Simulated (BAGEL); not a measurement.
**doublet [Si2H6O2]+: levels of theory compared**

Aim: a comparison of 3 runs (UHF/STO-3G, UHF/3-21G, ROHF/6-31G*) of doublet [Si2H6O2]+. 

The calculation is run with BAGEL 1.2.2.

1 further run of the same task is left out (set aside as unsound or not needed).

## Step 1: The molecule

[Si2H6O2]+ has 10 atoms, charge +1, and is taken as a doublet. As SMILES of the parent species, `O[SiH2][SiH2]O`. Geometry: relaxed at PBE0-D4/def2-TZVP. This is one conformer, not always the lowest. That shape belongs to the parent species and isn't relaxed for this state.

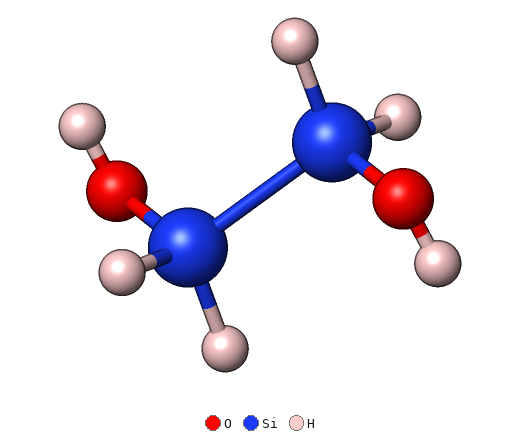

The structure, seen from a chosen angle (oxygen red, silicon blue, hydrogen pink).

## Step 2: A single-point energy at UHF/STO-3G (density fitting with qzvpp-jkfit) (run 1)

calc.json reads:

```json
{ "bagel": [

{
  "title": "molecule",
  "basis": "sto-3g",
  "df_basis": "qzvpp-jkfit",
  "angstrom": "true",
  "geometry": [
    { "atom": "O", "xyz": [   -1.023300,    1.887700,    1.029000 ] },
    { "atom": "Si", "xyz": [    0.114300,    0.686000,    0.959700 ] },
    { "atom": "Si", "xyz": [   -0.148600,   -0.673600,   -0.947700 ] },
    { "atom": "O", "xyz": [    0.987200,   -1.877000,   -1.014900 ] },
    { "atom": "H", "xyz": [   -1.013300,    2.545500,    0.332800 ] },
    { "atom": "H", "xyz": [   -0.079100,   -0.112900,    2.199100 ] },
    { "atom": "H", "xyz": [    1.498300,    1.246700,    0.986300 ] },
    { "atom": "H", "xyz": [   -1.533500,   -1.232000,   -0.975500 ] },
    { "atom": "H", "xyz": [    0.047500,    0.124300,   -2.187300 ] },
    { "atom": "H", "xyz": [    0.975700,   -2.534100,   -0.318000 ] }
  ]
},
{
  "title": "uhf",
  "charge": 1,
  "nopen": 1
},
{
  "title": "print",
  "file": "orbitals.molden",
  "orbitals": "true"
}

]}
```

Command:

```bash
$ BAGEL_NUM_THREADS=1 BAGEL calc.json > calc.out
```

The program printed:

```text
* using 1 threads per process

  ===============================================================
  ===============================================================

  *** Geometry ***

  { "atom" : "O", "xyz" : [     -1.933757,      3.567236,      1.944528 ] },
  { "atom" : "Si", "xyz" : [      0.215996,      1.296352,      1.813570 ] },
  { "atom" : "Si", "xyz" : [     -0.280813,     -1.272920,     -1.790893 ] },
  { "atom" : "O", "xyz" : [      1.865538,     -3.547016,     -1.917883 ] },
  { "atom" : "H", "xyz" : [     -1.914859,      4.810298,      0.628901 ] },
  { "atom" : "H", "xyz" : [     -0.149477,     -0.213350,      4.155697 ] },
  { "atom" : "H", "xyz" : [      2.831377,      2.355922,      1.863837 ] },
  { "atom" : "H", "xyz" : [     -2.897895,     -2.328143,     -1.843428 ] },
  { "atom" : "H", "xyz" : [      0.089762,      0.234893,     -4.133398 ] },
  { "atom" : "H", "xyz" : [      1.843806,     -4.788755,     -0.600933 ] },

  Number of auxiliary basis functions:      518

  Since a DF basis is specified, we compute 2- and 3-index integrals:
    o Being stored without compression. Storage requirement is 0.005 GB

  Number of basis functions:       34
  Number of electrons      :       50

    * METHOD: MOLECULE                             0.20

  *** Open-shell HF ***

  === Nuclear Repulsion ===
   221.9017398040

      * DIIS with orbital gradients will be used.

  === UHF iteration (sto-3g) ===
      0       -722.00790111          0.03456407           0.05
      1       -722.12219588          0.01688667           0.05
      2       -722.14434102          0.00663721           0.05
      3       -722.15011750          0.00177323           0.05
      4       -722.15259039          0.00143928           0.05
      5       -722.15600277          0.00024867           0.05
      6       -722.15606137          0.00013635           0.06
      7       -722.15608719          0.00008088           0.05
      8       -722.15609823          0.00005712           0.05
      9       -722.15610482          0.00003615           0.05
     10       -722.15610672          0.00001962           0.05
     11       -722.15610725          0.00000848           0.05
     12       -722.15610732          0.00000504           0.06
     13       -722.15610737          0.00000555           0.05
     14       -722.15610737          0.00000561           0.05
     15       -722.15610737          0.00000565           0.05
     16       -722.15610736          0.00000539           0.05
     17       -722.15610733          0.00000421           0.05
     18       -722.15610732          0.00000352           0.05
     19       -722.15610731          0.00000260           0.05
     20       -722.15610732          0.00000114           0.05
     21       -722.15610732          0.00000064           0.05
     22       -722.15610732          0.00000049           0.05
     23       -722.15610732          0.00000028           0.05
     24       -722.15610732          0.00000020           0.05
     25       -722.15610732          0.00000017           0.05
     26       -722.15610732          0.00000009           0.05
     27       -722.15610732          0.00000004           0.05
     28       -722.15610732          0.00000001           0.05
     29       -722.15610732          0.00000001           0.05
    * SCF iteration converged.

    * S^2 (UHF) is 0.8182

    * Permanent dipole moment:
           (    0.000626,    -0.000331,     0.000365) a.u.

    * METHOD: UHF                                  1.63

    * METHOD: PRINT                                0.00

  ===============================================================
```

It took 2 s on 1 thread of Arm Neoverse V1, shared host; peak memory 0.082 GiB.

## Step 3: A single-point energy at UHF/3-21G (density fitting with qzvpp-jkfit) (run 2)

calc.json, as its differences from that of step 2:

```diff
@@ -4,5 +4,5 @@
   "title": "molecule",
-  "basis": "sto-3g",
+  "basis": "3-21g",
   "df_basis": "qzvpp-jkfit",
-  "angstrom": "true",
+  "angstrom": true,
   "geometry": [
@@ -28,3 +28,3 @@
   "file": "orbitals.molden",
-  "orbitals": "true"
+  "orbitals": true
 }
```

Command:

```bash
$ BAGEL_NUM_THREADS=1 BAGEL calc.json > calc.out
```

The program printed:

```text
* using 1 threads per process

  ===============================================================
  ===============================================================

  *** Geometry ***

  { "atom" : "O", "xyz" : [     -1.933757,      3.567236,      1.944528 ] },
  { "atom" : "Si", "xyz" : [      0.215996,      1.296352,      1.813570 ] },
  { "atom" : "Si", "xyz" : [     -0.280813,     -1.272920,     -1.790893 ] },
  { "atom" : "O", "xyz" : [      1.865538,     -3.547016,     -1.917883 ] },
  { "atom" : "H", "xyz" : [     -1.914859,      4.810298,      0.628901 ] },
  { "atom" : "H", "xyz" : [     -0.149477,     -0.213350,      4.155697 ] },
  { "atom" : "H", "xyz" : [      2.831377,      2.355922,      1.863837 ] },
  { "atom" : "H", "xyz" : [     -2.897895,     -2.328143,     -1.843428 ] },
  { "atom" : "H", "xyz" : [      0.089762,      0.234893,     -4.133398 ] },
  { "atom" : "H", "xyz" : [      1.843806,     -4.788755,     -0.600933 ] },

  Number of auxiliary basis functions:      518

  Since a DF basis is specified, we compute 2- and 3-index integrals:
    o Being stored without compression. Storage requirement is 0.013 GB

  Number of basis functions:       56
  Number of electrons      :       50

    * METHOD: MOLECULE                             0.21

  *** Open-shell HF ***

  === Nuclear Repulsion ===
   221.9017398040

      * DIIS with orbital gradients will be used.

  === UHF iteration (3-21g) ===
      0       -726.63144976          0.05645490           0.09
      1       -726.76558140          0.04225974           0.09
      2       -726.81645482          0.03058429           0.09
      3       -726.86419485          0.00102300           0.09
      4       -726.86481863          0.00060827           0.09
      5       -726.86515238          0.00046635           0.09
      6       -726.86550729          0.00029409           0.09
      7       -726.86564146          0.00013651           0.09
      8       -726.86565896          0.00003906           0.09
      9       -726.86566044          0.00002682           0.09
     10       -726.86566141          0.00000989           0.09
     11       -726.86566158          0.00000506           0.09
     12       -726.86566161          0.00000294           0.09
     13       -726.86566162          0.00000193           0.09
     14       -726.86566163          0.00000110           0.09
     15       -726.86566163          0.00000079           0.09
     16       -726.86566163          0.00000045           0.09
     17       -726.86566163          0.00000026           0.09
     18       -726.86566163          0.00000018           0.09
     19       -726.86566163          0.00000011           0.09
     20       -726.86566163          0.00000009           0.09
     21       -726.86566163          0.00000006           0.09
     22       -726.86566163          0.00000005           0.09
     23       -726.86566163          0.00000004           0.09
     24       -726.86566163          0.00000003           0.09
     25       -726.86566163          0.00000003           0.09
     26       -726.86566163          0.00000002           0.09
     27       -726.86566163          0.00000002           0.09
     28       -726.86566163          0.00000001           0.09
    * SCF iteration converged.

    * S^2 (UHF) is 0.7810

    * Permanent dipole moment:
           (    0.000728,    -0.001715,     0.000411) a.u.

    * METHOD: UHF                                  2.73

    * METHOD: PRINT                                0.01

  ===============================================================
```

Run time: 3.3 s. Hardware: 1 thread of Arm Neoverse V1, shared host; peak memory 0.094 GiB.

## Step 4: A single-point energy at ROHF/6-31G(d) (density fitting with qzvpp-jkfit, spherical functions) (run 3)

input.json reads:

```json
{ "bagel" : [

{
  "title" : "molecule",
  "basis" : "6-31gs.json",
  "df_basis" : "qzvpp-jkfit",
  "angstrom" : "true",
  "geometry" : [
    { "atom" : "O", "xyz" : [      -1.023300,       1.887700,       1.029000 ] },
    { "atom" : "Si", "xyz" : [       0.114300,       0.686000,       0.959700 ] },
    { "atom" : "Si", "xyz" : [      -0.148600,      -0.673600,      -0.947700 ] },
    { "atom" : "O", "xyz" : [       0.987200,      -1.877000,      -1.014900 ] },
    { "atom" : "H", "xyz" : [      -1.013300,       2.545500,       0.332800 ] },
    { "atom" : "H", "xyz" : [      -0.079100,      -0.112900,       2.199100 ] },
    { "atom" : "H", "xyz" : [       1.498300,       1.246700,       0.986300 ] },
    { "atom" : "H", "xyz" : [      -1.533500,      -1.232000,      -0.975500 ] },
    { "atom" : "H", "xyz" : [       0.047500,       0.124300,      -2.187300 ] },
    { "atom" : "H", "xyz" : [       0.975700,      -2.534100,      -0.318000 ] }
  ]
},

{
  "title" : "rohf",
  "charge" : 1,
  "nopen" : 1
},

{
  "title" : "print",
  "file" : "orbitals.molden",
  "orbitals" : "true"
}

]}
```

The basis set 6-31G* is read from a file made from the Basis Set Exchange's data (not shown).

Command:

```bash
$ BAGEL_NUM_THREADS=1 BAGEL input.json > input.out
```

The program printed:

```text
* using 1 threads per process

  ===============================================================
  ===============================================================

  *** Geometry ***

  { "atom" : "O", "xyz" : [     -1.933757,      3.567236,      1.944528 ] },
  { "atom" : "Si", "xyz" : [      0.215996,      1.296352,      1.813570 ] },
  { "atom" : "Si", "xyz" : [     -0.280813,     -1.272920,     -1.790893 ] },
  { "atom" : "O", "xyz" : [      1.865538,     -3.547016,     -1.917883 ] },
  { "atom" : "H", "xyz" : [     -1.914859,      4.810298,      0.628901 ] },
  { "atom" : "H", "xyz" : [     -0.149477,     -0.213350,      4.155697 ] },
  { "atom" : "H", "xyz" : [      2.831377,      2.355922,      1.863837 ] },
  { "atom" : "H", "xyz" : [     -2.897895,     -2.328143,     -1.843428 ] },
  { "atom" : "H", "xyz" : [      0.089762,      0.234893,     -4.133398 ] },
  { "atom" : "H", "xyz" : [      1.843806,     -4.788755,     -0.600933 ] },

  Number of auxiliary basis functions:      518

  Since a DF basis is specified, we compute 2- and 3-index integrals:
    o Being stored without compression. Storage requirement is 0.024 GB

  Number of basis functions:       76
  Number of electrons      :       50

    * METHOD: MOLECULE                             0.28

  *** Open-shell HF ***

  === Nuclear Repulsion ===
   221.9017398040

      * DIIS with orbital gradients will be used.

  === ROHF iteration (6-31gs.json) ===
      0       -730.41304914          0.05307076           0.14
      1       -730.57361151          0.04162276           0.13
      2       -730.65884121          0.03056042           0.13
      3       -730.75557158          0.00156719           0.14
      4       -730.75632091          0.00071222           0.14
      5       -730.75667271          0.00034895           0.13
      6       -730.75679134          0.00009608           0.14
      7       -730.75685834          0.00003398           0.13
      8       -730.75687097          0.00001273           0.13
      9       -730.75687312          0.00000594           0.13
     10       -730.75687423          0.00000238           0.14
     11       -730.75687409          0.00000086           0.14
     12       -730.75687416          0.00000028           0.14
     13       -730.75687419          0.00000012           0.14
     14       -730.75687419          0.00000006           0.14
     15       -730.75687418          0.00000002           0.13
     16       -730.75687417          0.00000001           0.13
    * SCF iteration converged.

    * S^2 (ROHF) is 0.7500

    * Permanent dipole moment:
           (    0.000227,    -0.001279,     0.000732) a.u.

    * METHOD: ROHF                                 2.46

    * METHOD: PRINT                                0.02

  ===============================================================
```

It took 2.9 s on 1 thread of Arm Neoverse V1, shared host; peak memory 0.12 GiB.

## Step 5: All runs side by side

| run | level | energy (Eh) | ⟨S²⟩ | wall time |
| --- | --- | --- | --- | --- |
| 1 | UHF/STO-3G (density fitting with qzvpp-jkfit) | -722.156107 | 0.818 | 2 s |
| 2 | UHF/3-21G (density fitting with qzvpp-jkfit) | -726.865662 | 0.781 | 3.3 s |
| 3 | ROHF/6-31G* (density fitting with qzvpp-jkfit, spherical functions) | -730.756874 | 0.750 | 2.9 s |

## Step 6: Results

| quantity | value |
| --- | --- |
| run 3: total energy | -730.75687 Eh |
| run 3: ⟨S²⟩ | 0.750 |

In run 1 the basis is minimal, so the values are rough. All runs together took 8.2 s, the longest 3.3 s.
